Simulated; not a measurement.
## Geometry relaxation, with input and output: Al$_{7}$InAs$_{8}$ (part 1 of 2)

System: Al$_{7}$InAs$_{8}$ (F-43m, 16 atoms in the cell).
Method: DFT PBEsol, scalar-relativistic, plane waves, PAW, no spin polarisation.

The structure was built on a prototype by a generator; it need not be a known phase.

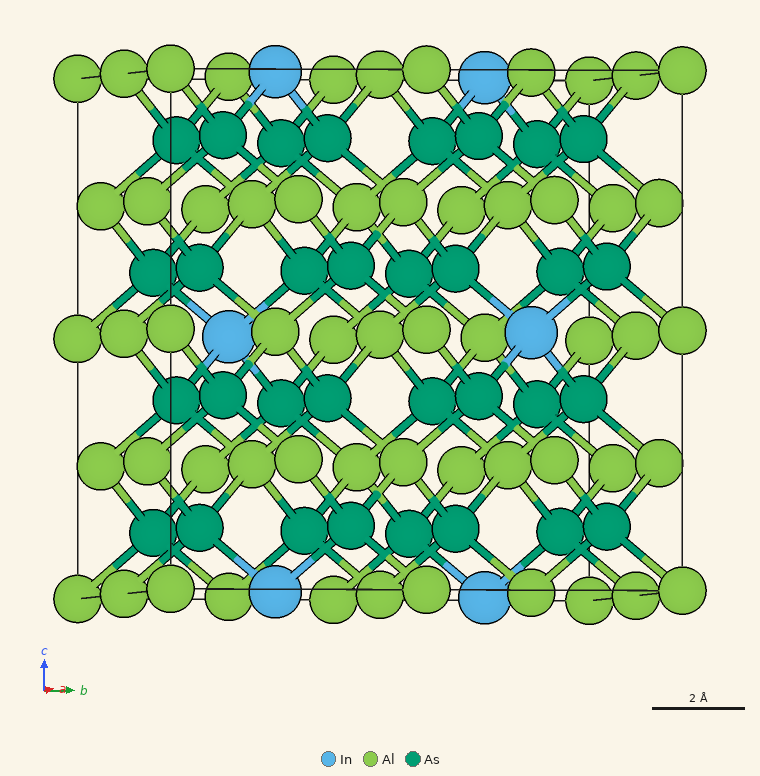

Fig. 1: The input geometry (ball-and-stick view of the cell 4 times as large as that of the calculation, set on its symmetry axes, seen at an oblique angle). Near neighbours in the crystal (not all of them lie inside the picture): In has 4 As at 2.47 Å; Al has 4 As at 2.47 Å; As has 3 Al at 2.47 Å and 1 In at 2.47 Å; As has 4 Al at 2.47 Å.

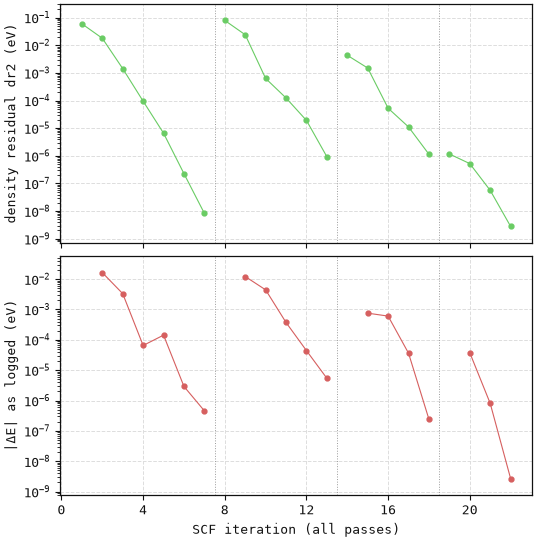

Fig. 2: Convergence of the self-consistent field: density residual dr2 and size of the energy change against the SCF iteration. The dotted lines part the SCF passes of the relaxation: geometry steps, rejected trials and re-solves on a re-selected basis. The passes take 7, 6, 5 and 4 iterations.

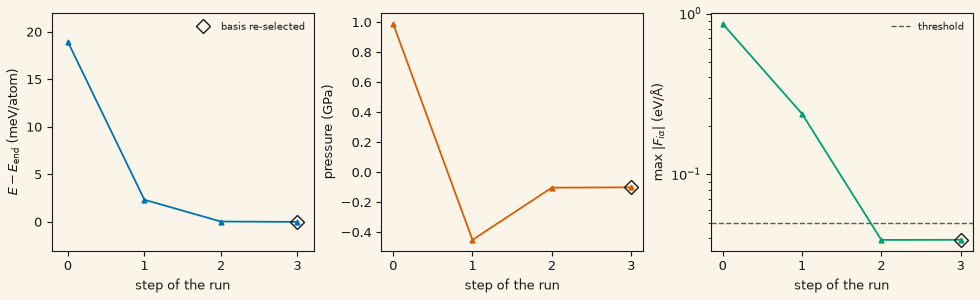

Fig. 3: Progress of the relaxation, step by step (the first geometry is step 0 here and step 1 in the log).

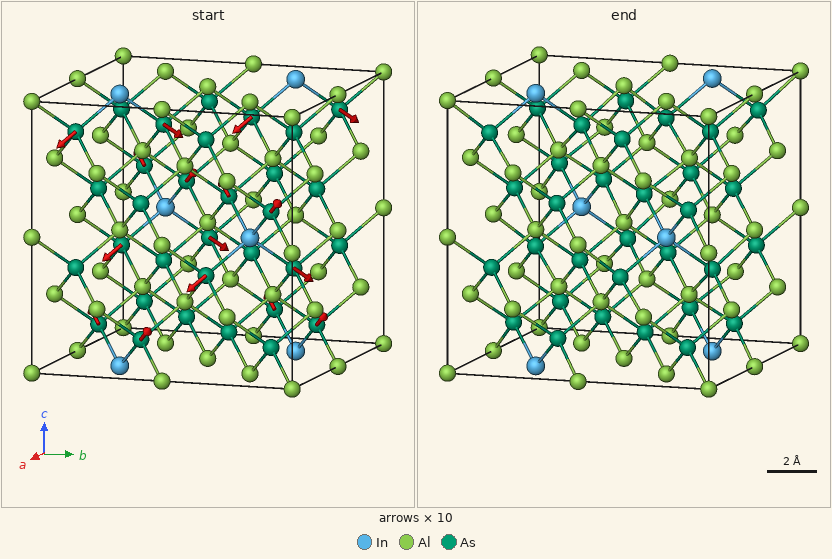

Fig. 4: Before (left) and after (right) the relaxation, at one scale (ball-and-stick view of the cell 4 times as large as that of the calculation, set on its symmetry axes, seen slightly off an axis). The red arrows give the displacements (without the part carried along by the change of the cell), magnified 10 times. The largest moves relative to the cell, 0.11 Å, are those of As9, As11, As12 and As15. By element the largest moves are As 0.11 Å, Al 0.01 Å. In stays in place. Cell: a = b = c 11.415 → 11.452 Å (+0.3 %). Volume +1.0 %. Among the contacts that change: In1–As11 2.472 → 2.590 Å, Al2–As11 2.472 → 2.449 Å, Al2–As10 2.472 → 2.476 Å. Among the angles that change: As9–Al4–As12 109.5° → 104.3°, In1–As11–Al2 109.5° → 106.9°, Al2–As11–Al3 109.5° → 111.9°. The space group stays F-43m (No. 216). Over 2 geometry steps the energy falls by 18.9 meV per atom. Largest force component: 0.86 eV/Å at the start, 0.039 eV/Å at the end. The pressure goes from 0.99 to −0.10 GPa. A last SCF at the same geometry on a re-selected plane-wave basis shifts the energy by next to nothing (0.0 meV per atom). (Atoms are counted from 1 in the order of the input.)

The input that produced these results follows, with the program's output.

## The input
```yaml
crystal:
  lattice:
    - [5.7077, -5.7077, 0.0]
    - [5.7077, 0.0, 5.7077]
    - [0.0, -5.7077, 5.7077]
  atoms:
    - { symbol: In, position: [0.5, 0.0, 0.0] }
    - { symbol: Al, position: [0.5, 0.0, 0.5] }
    - { symbol: Al, position: [0.5, 0.5, 0.0] }
    - { symbol: Al, position: [0.5, 0.5, 0.5] }
    - { symbol: Al, position: [0.0, 0.0, 0.0] }
    - { symbol: Al, position: [0.0, 0.0, 0.5] }
    - { symbol: Al, position: [0.0, 0.5, 0.0] }
    - { symbol: Al, position: [0.0, 0.5, 0.5] }
    - { symbol: As, position: [0.375, 0.375, 0.875] }
    - { symbol: As, position: [0.375, 0.375, 0.375] }
    - { symbol: As, position: [0.375, 0.875, 0.875] }
    - { symbol: As, position: [0.375, 0.875, 0.375] }
    - { symbol: As, position: [0.875, 0.375, 0.875] }
    - { symbol: As, position: [0.875, 0.375, 0.375] }
    - { symbol: As, position: [0.875, 0.875, 0.875] }
    - { symbol: As, position: [0.875, 0.875, 0.375] }
basis:
  ecutwfc: 420
kpoints:
  mp_grid: { grid: [4, 4, 4] }
hamiltonian:
  xc: pbesol
scf:
  occupations: { method: gaussian, width: 0.1 }
output:
  forces: true
  stress: true
  eigenvalues: true
relax:
  adjacent_minimum: "off"
  f_tol: 0.05
  max_steps: 80
  cell: { stress_tol: 0.5 }
```

Command:
```bash
dft run input.yaml --threads 4 --pin off --max-ram 10240MiB --backend cpu --events-out ev --progress --plain --runs-dir out
```

## Output
```
Engine: dft, aarch64-unknown-linux-gnu
Pseudopotentials: kind: paw
Pseudopotential: In, paw, valence charge 13, recommended cutoff 420 eV (normal), In.paw
Pseudopotential: Al, paw, valence charge 3, recommended cutoff 420 eV (normal), Al.paw
Pseudopotential: As, paw, valence charge 15, recommended cutoff 420 eV (normal), As.paw
Functional definition: PBEsol
  exchange = pbesol_x
  correlation = pbesol_c
Crystal: 16 atoms, lattice volume = 371.889 Å³
Basis set: ecut = 420 eV, 7343 PW (Γ), exchange–correlation on 108×108×108 points (8 copies of the dense FFT grid, shifted against one another)
Bands: 93, of which v1, the nominal top of the filled ones, is band 77 counted from 1 (76 counted from 0)
Symmetry: 24 space group operations
Space group: F-43m (ITA 216), of the structure as read, at distance tolerance 7.2e-5 Å
k-points: 8 of 64 (time reversal used)
Non-local potential: In, projectors of the file, l = 0: 2, l = 1: 2, l = 2: 2, l = 3: 2
Non-local potential: Al, projectors of the file, l = 0: 2, l = 1: 2, l = 2: 1
Non-local potential: As, projectors of the file, l = 0: 2, l = 1: 2, l = 2: 3, l = 3: 1
PAW form: soft (Blöchl's): semilocal exchange-correlation on the pseudo side does not see the compensation charge
PAW frozen core: In, regenerated for the run's functional, and the local potential with it (the file was generated under x = pbe(κ = 0.804, μ = 0.2195149727645171), c = pbe(β = 0.06672455060314922))
PAW frozen core: Al, regenerated for the run's functional, and the local potential with it (the file was generated under x = pbe(κ = 0.804, μ = 0.2195149727645171), c = pbe(β = 0.06672455060314922))
PAW frozen core: As, regenerated for the run's functional, and the local potential with it (the file was generated under x = pbe(κ = 0.804, μ = 0.2195149727645171), c = pbe(β = 0.06672455060314922))
PAW one-centre angular grid: In, 590 points (default); XC on 64 Gauss nodes
PAW one-centre angular grid: Al, 110 points (default); XC on 64 Gauss nodes
PAW one-centre angular grid: As, 590 points (default); XC on 64 Gauss nodes
Initial density: superposition of atomic densities (neutral atoms: chi_scale 0, normalization atom), corrected by the library's trained network
Initial wavefunctions: pseudopotential atomic-orbital guess
Functional: x = pbesol(κ = 0.804, μ = 0.12345679012345678), c = pbesol(β = 0.046)
SCF iter   1: F=—  HF=-47707.511698 eV  |F-HF|=—  |Δ(HF+E_count)|=         —  Δρ=3.01e-3  dr2=5.97e-2  ethr=1.77e-3  ⟨swp⟩=6.6  Hψ=2969  notcnv=0
preconditioner: auto → Resta (q_TF=auto, 2.355 Å⁻¹)  ε∞=4.0  [insulator: Δε(μ)=1.296 eV  Ē_g=9.586 eV  σ=0.100 eV  W_gap=1.00  n_scr=64 (ndim 8)  ℏωp=16.6 eV  f_vac=0.012  D(μ)=0.00/eV (n_scr^D=0)  ε∞_Penn≈4.0]
SCF iter   2: F=—  HF=-47707.495297 eV  |F-HF|=—  |Δ(HF+E_count)|=   1.64e-2  Δρ=1.64e-3  dr2=1.79e-2  ethr=3.88e-5  ⟨swp⟩=2.2  Hψ=1156  notcnv=0
SCF iter   3: F=—  HF=-47707.491967 eV  |F-HF|=—  |Δ(HF+E_count)|=   3.33e-3  Δρ=4.29e-4  dr2=1.43e-3  ethr=1.16e-5  ⟨swp⟩=2.0  Hψ=876  notcnv=0
SCF iter   4: F=—  HF=-47707.492032 eV  |F-HF|=—  |Δ(HF+E_count)|=   6.52e-5  Δρ=1.44e-4  dr2=9.48e-5  ethr=9.26e-7  ⟨swp⟩=2.0  Hψ=1127  notcnv=0
SCF iter   5: F=—  HF=-47707.491888 eV  |F-HF|=—  |Δ(HF+E_count)|=   1.43e-4  Δρ=4.00e-5  dr2=6.60e-6  ethr=6.16e-8  ⟨swp⟩=2.0  Hψ=1308  notcnv=0
SCF iter   6: F=—  HF=-47707.491891 eV  |F-HF|=—  |Δ(HF+E_count)|=   2.92e-6  Δρ=8.81e-6  dr2=2.27e-7  ethr=4.29e-9  ⟨swp⟩=2.0  Hψ=1288  notcnv=0
SCF iter   7: F=-47707.491892 eV  HF=-47707.491892 eV  |F-HF|=4.80e-10  |Δ(HF+E_count)|=   4.58e-7  Δρ=1.47e-6  dr2=8.32e-9  ethr=6.49e-11  ⟨swp⟩=10.0  Hψ=3071  notcnv=0
SCF 1 converged in 7 iterations: F = -47707.491892 eV  dr2 = 8.32e-9
  greatest PAW one-centre occupation: 0.999 electrons in one spin orbital (limit 2), on the As atom at site 14 (counted from 0), in its partial waves of l = 2
relax step   1: F+E_penalty+E_count = -47707.49189174 eV  Δ(F+E_penalty+E_count) = +0.000e0 eV  max|allowed force component| = 8.630e-1 eV/Å  Δτ_max = 0.0000 Å  P = +0.990 GPa  Ω = 371.889 Å³  (7 SCF iters, dr2 threshold 1.00e-7 eV, accepted)
Crystal: 16 atoms, lattice volume = 377.157 Å³
Basis set: ecut = 420 eV, 7391 PW (Γ), exchange–correlation on 108×108×108 points (8 copies of the dense FFT grid, shifted against one another)
Initial density: handed on by an earlier stage of this run
Initial wavefunctions: those handed on with the density
iter 1 solved again at ethr=4.91e-5 eV; its pass at ethr=3.10e-3 eV (dr2=7.56e-2 eV) is discarded
SCF iter   1: F=—  HF=-47707.774829 eV  |F-HF|=—  |Δ(HF+E_count)|=         —  Δρ=4.80e-3  dr2=7.90e-2  ethr=4.91e-5  ⟨swp⟩=1.0  Hψ=3212  notcnv=0
preconditioner: auto → Resta (q_TF=auto, 2.350 Å⁻¹)  ε∞=4.0  [insulator: Δε(μ)=1.347 eV  Ē_g=9.480 eV  σ=0.100 eV  W_gap=1.00  n_scr=64 (ndim 8)  ℏωp=16.4 eV  f_vac=0.010  D(μ)=0.00/eV (n_scr^D=0)  ε∞_Penn≈4.0]
SCF iter   2: F=—  HF=-47707.762628 eV  |F-HF|=—  |Δ(HF+E_count)|=   1.22e-2  Δρ=2.65e-3  dr2=2.40e-2  ethr=4.91e-5  ⟨swp⟩=1.6  Hψ=757  notcnv=0
SCF iter   3: F=—  HF=-47707.758184 eV  |F-HF|=—  |Δ(HF+E_count)|=   4.44e-3  Δρ=2.82e-4  dr2=6.31e-4  ethr=1.56e-5  ⟨swp⟩=2.0  Hψ=932  notcnv=0
SCF iter   4: F=—  HF=-47707.757811 eV  |F-HF|=—  |Δ(HF+E_count)|=   3.73e-4  Δρ=1.36e-4  dr2=1.24e-4  ethr=4.10e-7  ⟨swp⟩=2.0  Hψ=1360  notcnv=0
SCF iter   5: F=—  HF=-47707.757767 eV  |F-HF|=—  |Δ(HF+E_count)|=   4.42e-5  Δρ=5.37e-5  dr2=1.91e-5  ethr=8.08e-8  ⟨swp⟩=2.0  Hψ=1358  notcnv=0
SCF iter   6: F=-47707.757773 eV  HF=-47707.757773 eV  |F-HF|=1.08e-8  |Δ(HF+E_count)|=   5.41e-6  Δρ=1.30e-5  dr2=9.30e-7  ethr=1.04e-9  ⟨swp⟩=6.2  Hψ=3354  notcnv=0
SCF 2 converged in 6 iterations: F = -47707.757773 eV  dr2 = 9.30e-7
relax step   2: F+E_penalty+E_count = -47707.75777256 eV  Δ(F+E_penalty+E_count) = -2.659e-1 eV  max|allowed force component| = 2.381e-1 eV/Å  Δτ_max = 0.1423 Å  P = -0.451 GPa  Ω = 377.157 Å³  energy of the carried Pulay correction = -9.063e-4 eV  (6 SCF iters, dr2 threshold 1.60e-6 eV, accepted)
Crystal: 16 atoms, lattice volume = 375.519 Å³
iter 1 solved again at ethr=2.67e-6 eV; its pass at ethr=3.10e-3 eV (dr2=4.11e-3 eV) is discarded
SCF iter   1: F=—  HF=-47707.795844 eV  |F-HF|=—  |Δ(HF+E_count)|=         —  Δρ=1.08e-3  dr2=4.33e-3  ethr=2.67e-6  ⟨swp⟩=2.0  Hψ=3039  notcnv=0
preconditioner: auto → Resta (q_TF=auto, 2.352 Å⁻¹)  ε∞=4.0  [insulator: Δε(μ)=1.326 eV  Ē_g=9.497 eV  σ=0.100 eV  W_gap=1.00  n_scr=64 (ndim 8)  ℏωp=16.5 eV  f_vac=0.006  D(μ)=0.00/eV (n_scr^D=0)  ε∞_Penn≈4.0]
SCF iter   2: F=—  HF=-47707.795086 eV  |F-HF|=—  |Δ(HF+E_count)|=   7.57e-4  Δρ=6.07e-4  dr2=1.50e-3  ethr=2.67e-6  ⟨swp⟩=1.1  Hψ=746  notcnv=0
SCF iter   3: F=—  HF=-47707.794480 eV  |F-HF|=—  |Δ(HF+E_count)|=   6.06e-4  Δρ=8.33e-5  dr2=5.28e-5  ethr=9.74e-7  ⟨swp⟩=2.5  Hψ=1148  notcnv=0
SCF iter   4: F=—  HF=-47707.794444 eV  |F-HF|=—  |Δ(HF+E_count)|=   3.63e-5  Δρ=4.41e-5  dr2=1.11e-5  ethr=3.43e-8  ⟨swp⟩=2.0  Hψ=1360  notcnv=0
SCF iter   5: F=-47707.794444 eV  HF=-47707.794444 eV  |F-HF|=1.13e-7  |Δ(HF+E_count)|=   2.41e-7  Δρ=1.45e-5  dr2=1.14e-6  ethr=1.04e-9  ⟨swp⟩=5.6  Hψ=2994  notcnv=0
SCF 3 converged in 5 iterations: F = -47707.794444 eV  dr2 = 1.14e-6
  greatest PAW one-centre occupation: 0.999 electrons in one spin orbital (limit 2), on the As atom at site 11 (counted from 0), in its partial waves of l = 2
relax step   3: F+E_penalty+E_count = -47707.79444405 eV  Δ(F+E_penalty+E_count) = -3.667e-2 eV  max|allowed force component| = 3.905e-2 eV/Å  Δτ_max = 0.0318 Å  P = -0.103 GPa  Ω = 375.519 Å³  energy of the carried Pulay correction = -6.258e-4 eV  (5 SCF iters, dr2 threshold 1.60e-6 eV, accepted)
Basis set: ecut = 420 eV, 7391 PW (Γ), exchange–correlation on 120×120×120 points (8 copies of the dense FFT grid, shifted against one another)
Initial wavefunctions: pseudopotential atomic-orbital guess (no wavefunctions were taken with the density)
iter 1 solved again at ethr=7.86e-8 eV; its pass at ethr=3.10e-3 eV (dr2=1.21e-4 eV) is discarded
SCF iter   1: F=—  HF=-47707.795051 eV  |F-HF|=—  |Δ(HF+E_count)|=         —  Δρ=1.84e-5  dr2=1.17e-6  ethr=7.86e-8  ⟨swp⟩=3.1  Hψ=4663  notcnv=0
preconditioner: auto → Resta (q_TF=auto, 2.352 Å⁻¹)  ε∞=4.0  [insulator: Δε(μ)=1.335 eV  Ē_g=9.503 eV  σ=0.100 eV  W_gap=1.00  n_scr=64 (ndim 8)  ℏωp=16.5 eV  f_vac=0.007  D(μ)=0.00/eV (n_scr^D=0)  ε∞_Penn≈4.0]
SCF iter   2: F=—  HF=-47707.795089 eV  |F-HF|=—  |Δ(HF+E_count)|=   3.77e-5  Δρ=1.10e-5  dr2=5.24e-7  ethr=7.61e-10  ⟨swp⟩=2.0  Hψ=1016  notcnv=0
SCF iter   3: F=—  HF=-47707.795090 eV  |F-HF|=—  |Δ(HF+E_count)|=   8.07e-7  Δρ=2.70e-6  dr2=5.65e-8  ethr=3.40e-10  ⟨swp⟩=2.0  Hψ=944  notcnv=0
SCF iter   4: F=-47707.795090 eV  HF=-47707.795090 eV  |F-HF|=1.14e-8  |Δ(HF+E_count)|=   2.69e-9  Δρ=1.13e-6  dr2=2.81e-9  ethr=1.04e-11  ⟨swp⟩=6.6  Hψ=2873  notcnv=0
SCF 4 converged in 4 iterations: F = -47707.795090 eV  dr2 = 2.81e-9
```

A run of the PBEsol cell relaxation behind this (16 atoms in its input) took 32 s of wall time on 4 threads of Arm Neoverse V1, with a peak memory of 1.1 GiB. The host was shared, and the program was a development build.
